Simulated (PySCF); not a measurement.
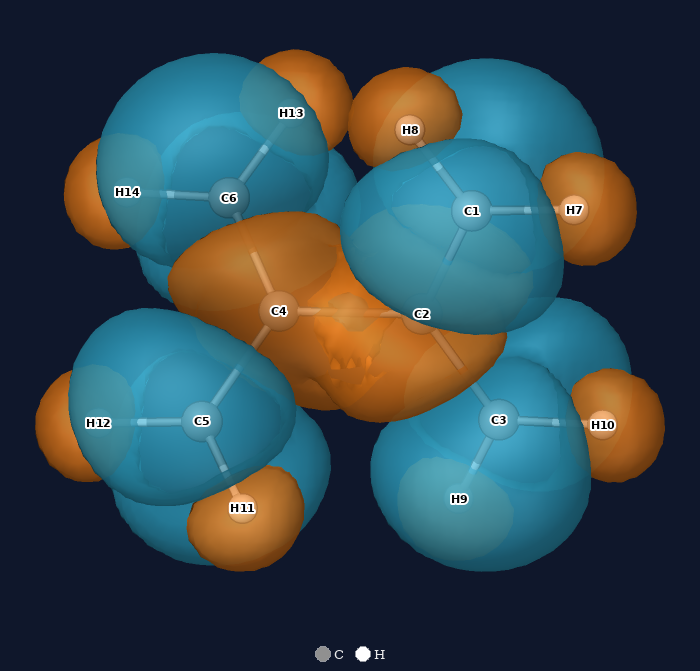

C6H8, triplet, SMILES `[CH2]C(=C)C([CH2])=C`. Spin density ρα − ρβ at ±0.01 e/Å³ (light blue: excess α, orange: excess β).

Computed with PySCF, HF/cc-pVDZ, geometry: GFN2-xTB. No frequency check shows the geometry to be a minimum. The stability of the open-shell solution wasn't checked. GFN2-xTB doesn't know the spin state, so this open-shell geometry is rough.

Coordinates in Å:

```
C1       1.4079    1.0916    0.5161
C2       0.7452   -0.0001    0.0000
C3       1.4079   -1.0916   -0.5162
C4      -0.7452    0.0001    0.0000
C5      -1.4079   -1.0916    0.5161
C6      -1.4079    1.0916   -0.5162
H7       2.4825    1.1248    0.5410
H8       0.8735    1.9284    0.9269
H9       0.8736   -1.9284   -0.9269
H10      2.4826   -1.1247   -0.5410
H11     -0.8735   -1.9284    0.9269
H12     -2.4825   -1.1248    0.5410
H13     -0.8736    1.9284   -0.9269
H14     -2.4826    1.1247   -0.5410
```

> How is the spin shared among the atoms?

Hirshfeld spin populations: C1, C3, C5 and C6 +0.56. Spin polarisation leaves negative spin on C2 and C4 (−0.21). ⟨S²⟩ = 2.36, against 2.00 for a pure state. The picture also shows regions of β spin from spin polarisation; the Hirshfeld sums, whose atoms overlap, net them against the α spin of neighbours.

Timing: the PySCF run behind this (14 atoms in its input) took 1.8 s on one thread of Intel Xeon 6975P-C (Granite Rapids). The host was shared, so the time is rough.
